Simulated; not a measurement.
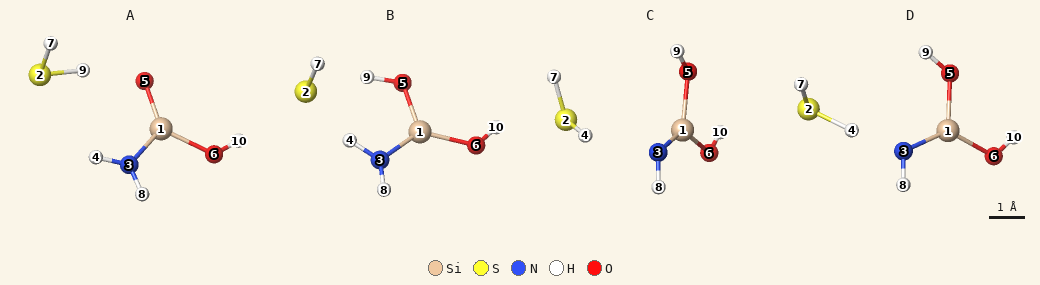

4 geometries from one relaxation of SiNH5SO2, in shuffled order. The picture is a ball-and-stick view, seen at a tilt.

The run was meant to prepare an end point of a later path (reaction) calculation, from a guessed geometry; whether the relaxed structure still is that end point isn't judged here.

The calculation used RKS BLYP/6-31G. Settings: no spin polarisation; force threshold 0.03 eV/Å; at most 50 steps.

**Put them in the order of the run, from the start to the converged end.**

C, D, B, A. They are steps 0, 8, 16, 27, at +1.245 eV, +1.051 eV, +0.654 eV relative to the last. The largest move after the best rigid fit is that of H9, 2.54 Å. By element the largest moves are H 2.54 Å, S 1.45 Å, O 1.19 Å, N 0.88 Å, Si 0.42 Å. Among the contacts that change: S2–H9 3.977 → 1.422 Å, S2–H4 1.379 → 3.007 Å, N3–H4 2.317 → 1.021 Å, O5–H9 0.984 → 1.884 Å. New bonds form, among them: N3–H4 (2.32 → 1.02 Å), S2–H9 (3.98 → 1.42 Å). Bonds break, among them: O5–H9 (0.98 → 1.88 Å), S2–H4 (1.38 → 3.01 Å). Among the angles between lasting bonds that change: N3–Si1–O6 134.2° → 104.7°, O5–Si1–O6 104.9° → 127.7°, N3–Si1–O5 120.7° → 127.5°. Over 26 accepted moves (27 points after the start) the energy falls by 1.245 eV. Largest force component: 0.56 eV/Å at the start, 0.026 eV/Å at the end. The line search rejected the trial step at point 24 of the run, counted from 0. The run took 2.6 min on 1 thread of AMD EPYC 7R43 64-Core Processor (Zen 3) (shared host), peak memory 0.17 GiB.

Limits of the set-up: the start holds two separate molecules, 2.3 Å apart at their closest, whose relative position is a soft coordinate and is computed without a dispersion correction; the basis has no polarisation functions, which atoms past neon need.
